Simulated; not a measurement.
# Mg₃ZnO₄: crystal structure

Mg₃ZnO₄ (space group Pm, No. 6), a = 5.106 Å, b = 3.282 Å, c = 5.661 Å and β = 90.0°. This is the relaxed structure, by PBEsol.

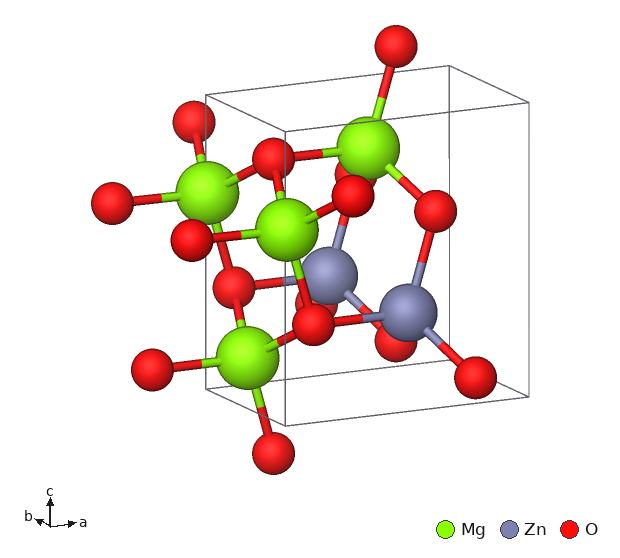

The frame is the conventional cell. Atoms beyond the cell are drawn where they complete the neighbours of those inside.

## Read from the plot

1. How many O atoms surround each Mg, and how are they arranged?
2. How many O atoms surround each Zn, and how are they arranged?

## Answers

1. Four O, at the corners of a tetrahedron, 1.97–1.99 Å away.
2. Four O, at the corners of a tetrahedron, 1.97–1.99 Å away.

The structure was constructed for the calculation and doesn't come from an experiment.

Run time: 59 s on 4 threads of Arm Neoverse V1, shared host (cell relaxation, PBEsol, Mg3ZnO4, 8 atoms, k-mesh 8×5×5, cutoff 420 eV).
